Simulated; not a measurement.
## 1T-MnO2 bilayer (AA) in a perpendicular field

Aim: how the 1T-MnO2 bilayer (AA) screens a field along its normal, and what the field does to its bands. A positive field points along +c.

Method: plane-wave DFT, PBE-D4, built-in PAW, in the first sound run; inputs show where later runs differ.

### 1. Set-up

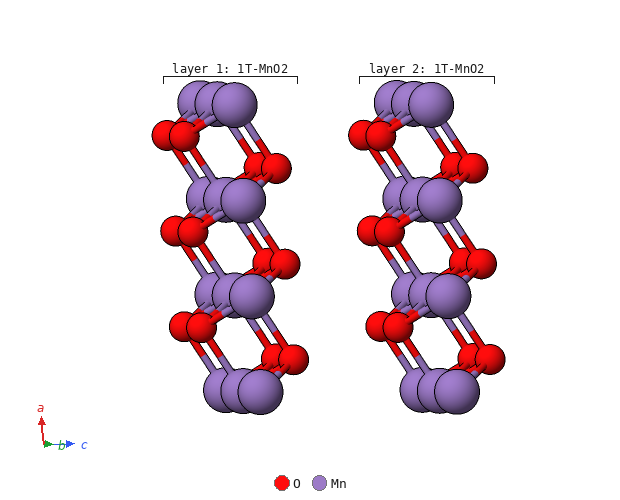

Start, viewed from the side, with the c axis across the page; oxygen red, manganese light purple. 3×2×1 cells are drawn. Some periodic images of atoms are drawn too.

The cell holds 6 atoms: 4 O and 2 Mn. Cell: a = 2.784 Å, b = 2.784 Å, c = 25.181 Å, α = 90.0°, β = 90.0°, γ = 120.0°. Regions: layer 1: 1T-MnO2, 3 atoms (2 O and 1 Mn); layer 2: 1T-MnO2, 3 atoms (2 O and 1 Mn). Vacuum lies along c.

Structure file:

```cif
data_structure
_symmetry_space_group_name_H-M 'P 1'
_symmetry_Int_Tables_number 1
_cell_length_a 2.7838
_cell_length_b 2.7838
_cell_length_c 25.1814
_cell_angle_alpha 90.000
_cell_angle_beta 90.000
_cell_angle_gamma 120.000
_cell_volume 168.99
loop_
_atom_site_label
_atom_site_type_symbol
_atom_site_fract_x
_atom_site_fract_y
_atom_site_fract_z
_atom_site_occupancy
O1 O 0.66667 0.33333 0.35741 1
Mn2 Mn 0.00000 0.00000 0.39991 1
O3 O 0.33333 0.66667 0.44242 1
O4 O 0.66667 0.33333 0.55758 1
Mn5 Mn 0.00000 0.00000 0.60009 1
O6 O 0.33333 0.66667 0.64259 1
```

### 2. Relaxing the slab

The starting cell is a guess, so the in-plane lattice and the atoms are relaxed first, with the slab cut off from its images along the normal. The program lengthens the vector along the normal by itself, so c and the volume that it reports differ from the typed ones.

File input.yaml:

```yaml
crystal:
  lattice:
    - [2.783753, 0.0, 0.0]
    - [-1.3918765, 2.4108008159, 0.0]
    - [0.0, 0.0, 25.181434174]
  atoms:
    - { symbol: O, position: [0.6666666667, 0.3333333333, 0.3574061723] }
    - { symbol: Mn, position: [0.0, 0.0, 0.3999120334], spin: 4.0 }
    - { symbol: O, position: [0.3333333333, 0.6666666667, 0.4424178945] }
    - { symbol: O, position: [0.6666666667, 0.3333333333, 0.5575821055] }
    - { symbol: Mn, position: [0.0, 0.0, 0.6000879666], spin: 4.0 }
    - { symbol: O, position: [0.3333333333, 0.6666666667, 0.6425938277] }
  periodic: [true, true, false]
magnetization:
  spin_polarized: true
kpoints:
  mp_grid: { grid: [12, 12, 1] }
hamiltonian:
  xc: pbe
  dispersion: d4
scf:
  occupations: { method: fermi_dirac, width: 0.05 }
  convergence: { dr2_threshold: 1.0e-09 }
relax:
  f_tol: 0.004
  max_steps: 90
  cell: {}
output:
  write_potential: true
  write_density: true
  volumetric_format: npy
```

Started as:

```console
$ dft run input.yaml --threads 4 --pin off --max-ram 6144MiB --backend cpu --events-out ev --progress --plain --runs-dir out
```

Numbers of over 12 decimals in the logs are rounded to 6 here.

What it wrote:

```text
Warning: crystal.periodic: the lattice vector that does not repeat stood 0.000° off the slab's normal, 25.181 Å along it as the deck builds it. The run solves the slab on a vector along the normal, 38.163 Å long, with every atom where it was (on the deck's vector they left 18.00 Å outside them, and the widest stretch free of ions among them is 2.90 Å). A fractional position that the run reports is one of the run's ce [...]
Warning: relax.cell: scf.convergence.dr2_threshold = 1e-9 eV is looser than the 2.03250875672e-10 eV advised for a relaxation that steers and ends on the stress (1e-10 eV for each atom of the cell: 6, times the square of relax.cell.stress_2d_tol = 0.05 N/m over 17.2 Å (the atoms' height at the walk's start and 5 Å past either face), 2.910e-2 GPa, over a crystal's default 0.05). What an SCF threshold leaves in a stress goes as its square root, and in the free energy as the threshold itself, and one threshold admits the most on a small cell: [figures from the program's tests cut] Set scf.convergence.dr2_threshold to 2.03250875672e-10 eV or tighter. [rest of the remark cut]
crystal.periodic: the lattice vector that does not repeat stood 0.000° off the slab's normal, 25.181 Å along it as the deck builds it. The run solves the slab on a vector along the normal, 38.163 Å long, with every atom where it was (on the deck's vector they left 18.00 Å outside them, and the widest stretch free of ions among them is 2.90 Å). A fractional position that the run reports is one of the run's cell, which [...]
Engine: dft, aarch64-unknown-linux-gnu
Pseudopotentials: kind: paw
Pseudopotential: O, paw, valence charge 6, recommended cutoff 420 eV (normal), O.paw
Pseudopotential: Mn, paw, valence charge 15, recommended cutoff 420 eV (normal), Mn.paw
Functional definition: PBE
  parameter kappa = 0.804
  parameter beta = 0.066725
  exchange = pbe_x(kappa = kappa, mu = beta*pi^2/3)
  correlation = pbe_c(beta = beta)
Crystal: 6 atoms, lattice volume = 256.114 Å³
Basis set: ecut = 420 eV, 5059 PW (Γ), exchange–correlation on 40×40×512 points (8 copies of the dense FFT grid, shifted against one another)
Bands: 38, of which v1, the nominal top of the filled ones, is band 27 counted from 1 (26 counted from 0)
Symmetry: 12 space group operations
Space group: P-3m1 (ITA 164), of the structure as read, at distance tolerance 6.4e-5 Å
Magnetic group: BNS 164.85 (UNI 1315), of the structure as read, at distance tolerance 6.4e-5 Å
k-points: 19 of 144
Non-local potential: O, projectors of the file, l = 0: 2, l = 1: 2, l = 2: 1
Non-local potential: Mn, projectors of the file, l = 0: 3, l = 1: 2, l = 2: 3, l = 3: 1
PAW form: soft (Blöchl's): semilocal exchange-correlation on the pseudo side does not see the compensation charge
PAW one-centre angular grid: O, 110 points (default); XC on 64 Gauss nodes
PAW one-centre angular grid: Mn, 590 points (default); XC on 64 Gauss nodes
Initial density: superposition of atomic densities (neutral atoms: chi_scale 0, normalization atom)
Starting moments: Σ|m| = 8 μB on 2 of 6 sites
Initial wavefunctions: pseudopotential atomic-orbital guess
Functional: x = pbe(κ = 0.804, μ = 0.219515), c = pbe(β = 0.066725)
SCF iter   1: F=—  HF=-10074.224436 eV  |F-HF|=—  |Δ(HF+E_count)|=         —  Δρ=7.05e-2 (↑7.05e-2 ↓4.49e-2)  dr2=2.84e1  dr2_m=1.58e0  M=6.000 μB ∫|m|=6.500 μB  β_m=0.30  ethr=3.10e-3  ⟨swp⟩=15.9  Hψ=10895  notcnv=0
Mixer restart at iter 1: flushing history
preconditioner: auto → Resta (q_TF=auto, 2.105 Å⁻¹)  ε∞=2.1  [insulator: Δε(μ)=1.911 eV  Ē_g=13.546 eV  σ=0.050 eV  W_gap=1.00  n_scr=24 (ndim 8)  ℏωp=14.3 eV  f_vac=0.732  D(μ)=0.00/eV (n_scr^D=0)  ε∞_Penn≈2.1  vacuum switching on, ρ_ref=1.3e-2 e/Å³]
spin=Collinear: Resta preconditioning applied to the charge; magnetization (m = ρ↑ − ρ↓) channel mixes plain (no charge-response kernel on spin).
SCF iter   2: F=—  HF=-10066.159946 eV  |F-HF|=—  |Δ(HF+E_count)|=    8.06e0  Δρ=1.74e-2 (↑1.74e-2 ↓1.69e-2)  dr2=6.87e-1  dr2_m=3.15e-1  M=6.000 μB ∫|m|=6.761 μB  β_m=0.30  ethr=3.10e-3  ⟨swp⟩=5.3  Hψ=4639  notcnv=0  defer=109
SCF iter   3: F=—  HF=-10066.768411 eV  |F-HF|=—  |Δ(HF+E_count)|=   6.08e-1  Δρ=1.29e-2 (↑1.26e-2 ↓1.29e-2)  dr2=3.21e-1  dr2_m=2.09e-1  M=6.000 μB ∫|m|=6.598 μB  β_m=0.63  ethr=1.27e-3  ⟨swp⟩=3.8  Hψ=3517  notcnv=0  defer=119
SCF iter   4: F=—  HF=-10067.816889 eV  |F-HF|=—  |Δ(HF+E_count)|=    1.05e0  Δρ=5.89e-3 (↑3.32e-3 ↓5.89e-3)  dr2=4.10e-2  dr2_m=4.70e-2  M=6.000 μB ∫|m|=6.193 μB  β_m=0.82  ethr=5.94e-4  ⟨swp⟩=4.3  Hψ=3619  notcnv=0  defer=121
SCF iter   5: F=—  HF=-10067.912163 eV  |F-HF|=—  |Δ(HF+E_count)|=         —  Δρ=4.48e-3 (↑4.48e-3 ↓3.12e-3)  dr2=9.55e-2  dr2_m=2.21e-2  M=6.000 μB ∫|m|=6.059 μB  β_m=0.82  ethr=7.59e-5  ⟨swp⟩=4.0  Hψ=3944  notcnv=0  defer=136
SCF iter   6: F=—  HF=-10068.036717 eV  |F-HF|=—  |Δ(HF+E_count)|=   1.25e-1  Δρ=8.92e-3 (↑8.92e-3 ↓7.20e-3)  dr2=1.56e0  dr2_m=2.93e-3  M=6.000 μB ∫|m|=6.058 μB  β_m=0.33  ethr=7.59e-5  ⟨swp⟩=3.9  Hψ=3437  notcnv=0  defer=143  recentre
SCF iter   7: F=—  HF=-10067.903887 eV  |F-HF|=—  |Δ(HF+E_count)|=   1.33e-1  Δρ=2.32e-3 (↑2.32e-3 ↓1.47e-3)  dr2=1.03e-2  dr2_m=6.74e-3  M=6.000 μB ∫|m|=6.054 μB  β_m=0.61  ethr=7.59e-5  ⟨swp⟩=3.2  Hψ=3298  notcnv=0  defer=148
SCF iter   8: F=—  HF=-10067.903061 eV  |F-HF|=—  |Δ(HF+E_count)|=   8.26e-4  Δρ=3.25e-4 (↑1.89e-4 ↓3.25e-4)  dr2=7.26e-4  dr2_m=2.25e-5  M=6.000 μB ∫|m|=6.050 μB  β_m=0.73  ethr=1.91e-5  ⟨swp⟩=3.4  Hψ=3228  notcnv=0  defer=149
SCF iter   9: F=—  HF=-10067.903248 eV  |F-HF|=—  |Δ(HF+E_count)|=   1.88e-4  Δρ=1.56e-4 (↑9.01e-5 ↓1.56e-4)  dr2=4.90e-5  dr2_m=1.87e-5  M=6.000 μB ∫|m|=6.051 μB  β_m=0.65  ethr=1.34e-6  ⟨swp⟩=2.9  Hψ=2823  notcnv=0  defer=149
SCF iter  10: F=—  HF=-10067.903229 eV  |F-HF|=—  |Δ(HF+E_count)|=   1.95e-5  Δρ=5.35e-5 (↑2.92e-5 ↓5.35e-5)  dr2=2.62e-6  dr2_m=3.25e-6  M=6.000 μB ∫|m|=6.051 μB  β_m=0.82  ethr=9.08e-8  ⟨swp⟩=4.0  Hψ=3316  notcnv=0  defer=149
SCF iter  11: F=—  HF=-10067.903231 eV  |F-HF|=—  |Δ(HF+E_count)|=   2.03e-6  Δρ=1.29e-5 (↑1.29e-5 ↓1.24e-5)  dr2=1.22e-6  dr2_m=5.45e-8  M=6.000 μB ∫|m|=6.051 μB  β_m=0.91  ethr=4.85e-9  ⟨swp⟩=2.8  Hψ=2793  notcnv=0  defer=149
SCF iter  12: F=—  HF=-10067.903231 eV  |F-HF|=—  |Δ(HF+E_count)|=   3.92e-8  Δρ=2.32e-6 (↑2.32e-6 ↓1.35e-6)  dr2=2.16e-8  dr2_m=2.46e-9  M=6.000 μB ∫|m|=6.051 μB  β_m=0.86  ethr=2.26e-9  ⟨swp⟩=3.1  Hψ=2951  notcnv=0  defer=149
[...]
relax step   9: F+E_penalty+E_count = -10068.28905305 eV  Δ(F+E_penalty+E_count) = +1.159e-4 eV  max|allowed force component| = 1.967e-4 eV/Å  Δτ_max = 0.0008 Å  P = +0.001 N/m  Ω = 271.311 Å³  energy of the carried Pulay correction = -1.106e-3 eV  fix = [c, alpha, beta]  reactions: c +0.000 N/m  (9 SCF iters, accepted)
iter 1 solved again at ethr=1.01e-7 eV; its pass at ethr=3.10e-3 eV (dr2=5.43e-5 eV) is discarded
SCF iter   1: F=—  HF=-10068.289798 eV  |F-HF|=—  |Δ(HF+E_count)|=         —  Δρ=1.19e-5 (↑1.19e-5 ↓1.09e-5)  dr2=1.17e-7  dr2_m=4.48e-9  M=6.000 μB ∫|m|=6.078 μB  β_m=0.65  ethr=1.01e-7  ⟨swp⟩=6.3  Hψ=17288  notcnv=0
preconditioner: auto → Resta (q_TF=auto, 2.085 Å⁻¹)  ε∞=2.4  [insulator: Δε(μ)=0.950 eV  Ē_g=11.800 eV  σ=0.050 eV  W_gap=1.00  n_scr=24 (ndim 8)  ℏωp=13.9 eV  f_vac=0.759  D(μ)=0.00/eV (n_scr^D=0)  ε∞_Penn≈2.4  vacuum switching on, ρ_ref=1.0e-2 e/Å³]
spin=Collinear: Resta preconditioning applied to the charge; magnetization (m = ρ↑ − ρ↓) channel mixes plain (no charge-response kernel on spin).
SCF iter   2: F=—  HF=-10068.290093 eV  |F-HF|=—  |Δ(HF+E_count)|=   2.95e-4  Δρ=4.26e-6 (↑4.26e-6 ↓3.82e-6)  dr2=2.91e-8  dr2_m=8.62e-10  M=6.000 μB ∫|m|=6.078 μB  β_m=0.53  ethr=2.16e-10  ⟨swp⟩=3.9  Hψ=3806  notcnv=0
SCF iter   3: F=—  HF=-10068.290126 eV  |F-HF|=—  |Δ(HF+E_count)|=   3.28e-5  Δρ=2.03e-6 (↑2.03e-6 ↓1.84e-6)  dr2=5.03e-9  dr2_m=1.53e-10  M=6.000 μB ∫|m|=6.078 μB  β_m=0.60  ethr=5.39e-11  ⟨swp⟩=3.6  Hψ=2709  notcnv=0
SCF iter   4: F=—  HF=-10068.290143 eV  |F-HF|=—  |Δ(HF+E_count)|=   1.68e-5  Δρ=9.51e-7 (↑9.51e-7 ↓8.06e-7)  dr2=1.52e-8  dr2_m=2.89e-11  M=6.000 μB ∫|m|=6.078 μB  β_m=0.43  ethr=9.32e-12  ⟨swp⟩=3.8  Hψ=3165  notcnv=0  recentre
SCF iter   5: F=—  HF=-10068.290144 eV  |F-HF|=—  |Δ(HF+E_count)|=   6.10e-7  Δρ=1.65e-7 (↑1.65e-7 ↓1.57e-7)  dr2=2.36e-10  dr2_m=1.98e-12  M=6.000 μB ∫|m|=6.078 μB  β_m=0.42  ethr=9.32e-12  ⟨swp⟩=3.3  Hψ=2340  notcnv=0
iter 6 met the thresholds in force, and the SCF goes on: an eigenvalue changes by 10.25 meV, over its tolerance of 0.05 meV (output.eigenvalues, Limitations)
SCF iter   6: F=-10068.290144 eV  HF=-10068.290144 eV  |F-HF|=1.07e-7  |Δ(HF+E_count)|=   2.05e-8  Δρ=9.56e-8 (↑8.63e-8 ↓9.56e-8)  dr2=8.18e-11  dr2_m=7.31e-13  M=6.000 μB ∫|m|=6.078 μB  β_m=0.64  ethr=1.00e-12  ⟨swp⟩=17.5  Hψ=11328  notcnv=0
iter 7 met the thresholds in force, and the SCF goes on: an eigenvalue changes by 0.25 meV, over its tolerance of 0.05 meV (output.eigenvalues, Limitations)
SCF iter   7: F=-10068.290144 eV  HF=-10068.290144 eV  |F-HF|=2.14e-9  |Δ(HF+E_count)|=   1.05e-7  Δρ=1.15e-8 (↑8.45e-9 ↓1.15e-8)  dr2=9.93e-13  dr2_m=5.00e-14  M=6.000 μB ∫|m|=6.078 μB  β_m=1.00  ethr=1.00e-12  ⟨swp⟩=11.5  Hψ=8733  notcnv=0
Mixer restart at iter 7: flushing history
SCF iter   8: F=-10068.290144 eV  HF=-10068.290144 eV  |F-HF|=4.37e-11  |Δ(HF+E_count)|=   2.04e-9  Δρ=2.57e-8 (↑2.52e-8 ↓2.57e-8)  dr2=8.78e-12  dr2_m=1.80e-14  M=6.000 μB ∫|m|=6.078 μB  ethr=1.00e-12  ⟨swp⟩=9.7  Hψ=8136  notcnv=0
SCF 10 converged in 8 iterations: F = -10068.290144 eV  dr2 = 8.78e-12
relax step  10: F+E_penalty+E_count = -10068.29014368 eV  Δ(F+E_penalty+E_count) = -1.091e-3 eV  max|allowed force component| = 1.955e-4 eV/Å  Δτ_max = 0.0000 Å  P = +0.013 N/m  Ω = 271.311 Å³  fix = [c, alpha, beta]  reactions: c +0.000 N/m  stress off target by 1.34e-2 N/m on what of the cell is left free  SCF on the basis re-selected at this cell (its energy is not comparable with the rows above)  (8 SCF iters)
basis re-selected at this cell: Δ(F+E_penalty+E_count) = -1.091e-3 eV, ΔP = +0.013 N/m vs the last step (what re-selecting the basis moved, of the pressure what is left beyond the Pulay correction that the steps carried, after the strain that the cell walked since its last selection, with what the two solves' SCF thresholds leave and, on support functions, any second-order correction that the steps lacked; it is no m [...]
WARN: The output density's exchange-correlation potential varies sharply where the density is thin. Do not read a vacuum level from v_tot or v_xc, or from such a field of the output density. On a cell that repeats whose density bears no net charge and no dipole along the vacuum's axis use v_es (v_loc + v_h of the components); under efield.dipole_correction with no amplitude use v_es + v_field, which holds any externa [...]
SCF converged after 8 iterations
an eigenvalue changed by more than its tolerance at an iteration that met the thresholds in force, so the SCF went on 2 times, its first undamped step at iteration 7: the last check found none over its tolerance
Magnetization: 6.0000 μB (30.0000 up, 24.0000 down)
Absolute magnetization: 6.0812 μB (∫|ρ↑−ρ↓|, with the PAW one-centre terms)
Spin contamination: 0.0693 ħ² per cell (⟨S²⟩ above its minimum at these occupations)
Per-site moments (μB) at R_I (Å): [(0.047558, 0.788445), (2.502683, 0.787855), (0.047701, 0.787855), (0.047701, 0.787855), (2.502683, 0.787855), (0.047558, 0.788445)]
Free energy (F): -10068.290144 eV
Harris-Foulkes:  -10068.290144 eV  (|F-HF|=4.37e-11)
Internal energy: -10068.290138 eV  (E = F + TS)
E sigma→0 (E₀):  -10068.290141 eV
Entropy (-TS):   -0.000005 eV (-0.001 meV/atom)
Fermi energy:    -7.078493 eV
--- Per-component energies (eV) ---
  E_band       = -1555.668182
  E_kinetic    = 1297.289683
  E_local      = -258319.518798  (includes V_loc(G=0)·N_el)
  E_nonlocal   = 667.390241
  E_hartree    = 128092.348558
  E_xc         = -520.926632
  E_vxc        = -665.529237  (∫ρ·V_xc dr)
  E_paw        = -3221.557696  (= ΣΔE_a)
  E_vpaw       = -720.007311  (= ΣTr[D̂ρ^β])
  E_aug_tail   = 0.009606  (compensation charges beyond the density's cutoff)
  E_ewald      = 121937.584578
  E_disp       = -0.909678  (pairwise vdW)
  E_smearing   = -0.000005  (= −TS)
  E_closure    = 0.000000  (closes the sum)
  Σ components = -10068.290144   (vs F -10068.290144, Δ=0.00e0)
--- Forces (eV/Å), atoms counted from 1 ---
  atom   1  O      0.00000000     0.00000000     0.00001618
  atom   2  Mn     0.00000000    -0.00000000     0.00019555
  atom   3  O     -0.00000000    -0.00000000     0.00001728
  atom   4  O      0.00000000     0.00000000    -0.00001728
  atom   5  Mn     0.00000000     0.00000000    -0.00019555
  atom   6  O     -0.00000000    -0.00000000    -0.00001618
  max |Σ_I F_I| component: 1.85e-17 eV/Å
--- 2D stress c σ (N/m, compression-positive) ---
        0.013380       0.000000      -0.000000
       -0.000000       0.013380      -0.000000
       -0.000000      -0.000000       0.000000
  P = ½ c Tr σ = 0.0134 N/m
--- Band table (eV; the first three rows and the last of 38) ---
  k-point 0 ↑: bands = [... 23 lower, -8.9739, -8.9301, -8.9301, -8.9041, -8.9041, -7.8173, -7.6397, -4.6336, ... 7 higher]
  k-point 1 ↑: bands = [... 23 lower, -8.9938, -8.9674, -8.8098, -8.7347, -8.7136, -7.7845, -7.5894, -4.8547, ... 7 higher]
  k-point 2 ↑: bands = [... 23 lower, -9.0780, -8.9147, -8.5429, -8.4856, -8.4644, -7.8067, -7.6037, -5.3831, ... 7 higher]
  k-point 18 ↓: bands = [... 23 lower, -10.1523, -6.2893, -6.2510, -5.4760, -5.4760, -5.4637, -5.4637, -4.0245, ... 7 higher]
  the weakly bound empty levels are not read free of the cell's end (no_gap_told)
--- Relaxed structure (8 steps of the walk, 8 accepted, 2 SCFs on fresh bases) ---
  F+E_penalty+E_count = -10068.29014368 eV   max|allowed force component| = 1.955e-4 eV/Å   (the final SCF, on the basis selected at the relaxed cell)
  cell:  # Å, volume = 271.3108 Å³
    - [2.865152, 0.0, 0]
    - [-1.432576, 2.481295, 0]
    - [0, 0, 38.162868]
  atoms:
    - { symbol: O, position: [0.666667, 0.333333, 0.245184] }
    - { symbol: Mn, position: [6.491701540006213e-18, 0, 0.270276] }
    - { symbol: O, position: [0.333333, 0.666667, 0.295294] }
    - { symbol: O, position: [0.666667, 0.333333, 0.364547] }
    - { symbol: Mn, position: [-6.49170154000621e-18, 0, 0.389565] }
    - { symbol: O, position: [0.333333, 0.666667, 0.414658] }
```

It took 82 s on 4 threads of Arm Neoverse V2, shared host; peak memory 0.84 GiB.

The steps of the relaxation:

| step | energy less that of the first step (eV) | largest force component (eV/Å) | volume (Å³) |
| --- | --- | --- | --- |
| 1 | 0.0000 | 1.4827 | 256.11 |
| 2 | -0.3327 | 0.4566 | 270.02 |
| 3 | -0.3593 | 0.1131 | 271.11 |
| 4 | -0.3619 | 0.0287 | 270.41 |
| 5 | -0.3624 | 0.0030 | 270.36 |
| 6 | -0.3624 | 0.0001 | 270.35 |
| 7* | -0.3864 | 0.0015 | 270.35 |
| 8 | -0.3859 | 0.0030 | 271.20 |
| 9 | -0.3858 | 0.0002 | 271.31 |
| 10* | -0.3869 | 0.0002 | 271.31 |

Relaxation steps marked * repeat the geometry before them on a plane-wave basis chosen anew for their cell, so energy and pressure can jump there.

Forces are held to the 12 operations that the run works with; a distortion that breaks them can't arise in this run.

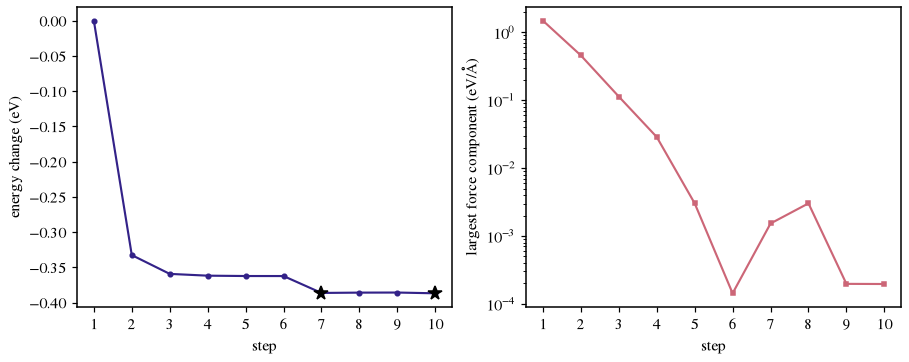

Energy and largest force along the relaxation. Stars mark steps on a basis chosen anew.

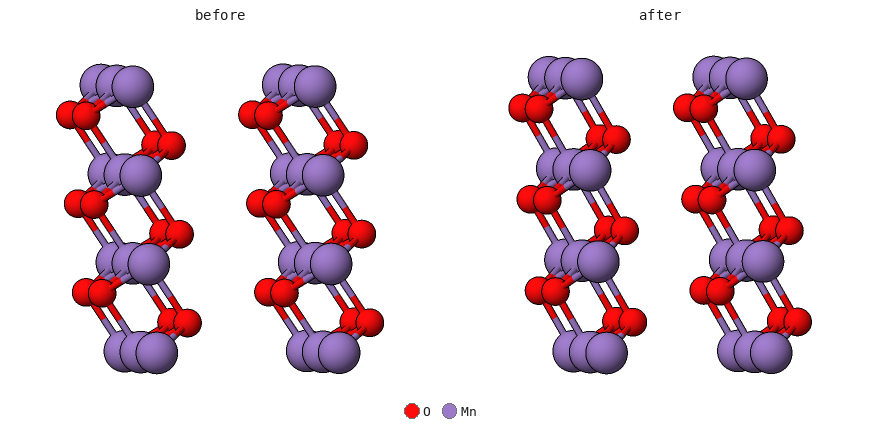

Before and after, at one scale.

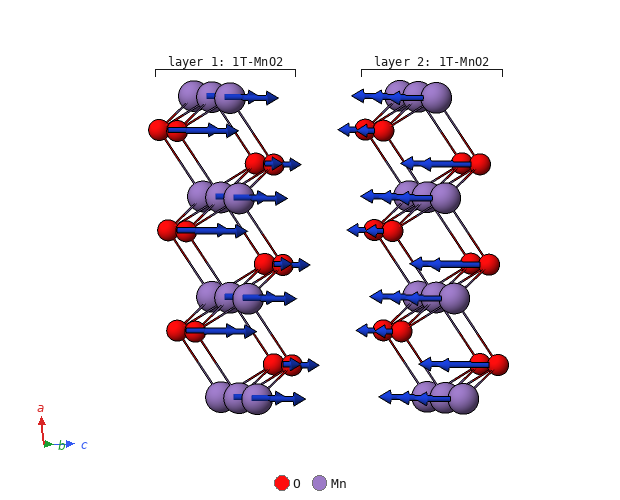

Displacements in the relaxation, exaggerated, measured against the changing cell; the longest in the cell stands for 0.36 Å. 3×2×1 cells are drawn. Some periodic images of atoms are drawn too.

| cell as run | before | after | change |
| --- | --- | --- | --- |
| a (Å) | 2.784 | 2.865 | +2.9 % |
| b (Å) | 2.784 | 2.865 | +2.9 % |

The atoms that moved most (Å, along periodic axes as changes of fractional coordinates times the final cell, across vacuum about the mean position):

| atom | dx | dy | dz | length |
| --- | --- | --- | --- | --- |
| O1 | 0.000 | 0.000 | 0.357 | 0.357 |
| O6 | 0.000 | 0.000 | -0.357 | 0.357 |
| Mn5 | 0.000 | 0.000 | -0.244 | 0.244 |
| Mn2 | 0.000 | 0.000 | 0.244 | 0.244 |
| O4 | 0.000 | 0.000 | -0.129 | 0.129 |
| O3 | 0.000 | 0.000 | 0.129 | 0.129 |

Final coordinates:

```xyz
6
Lattice="2.8652 0.0000 0.0000 -1.4326 2.4813 0.0000 0.0000 0.0000 38.1629" Properties=species:S:1:pos:R:3
O     1.4326    0.8271    9.3569
Mn    0.0000    0.0000   10.3145
O     0.0000    1.6542   11.2693
O     1.4326    0.8271   13.9122
Mn    0.0000    0.0000   14.8669
O     0.0000    1.6542   15.8245
```

Numbers from this step:

```yaml
total_moment: 6.000 μB
site_moments: 0.04756, 2.503, 0.04770, 0.04770, 2.503, 0.04756 μB
```

(Continued in part 2 of 4.)

[Logs are printed without paths, hosts, clocks, repeated set-up lines and the standing remarks that a program may print on its own settings, such as how far it seeks lower states.]

[Hosts, paths, dates, database ids (printed as entryN), source tags and the programs' standing remarks are cut or masked in the printed files.]

[Maps of the electrostatic potential energy from the program leave out the sawtooth potential of an applied field or a dipole correction, so their vacuum need not be flat; planar profiles and work functions include it.]
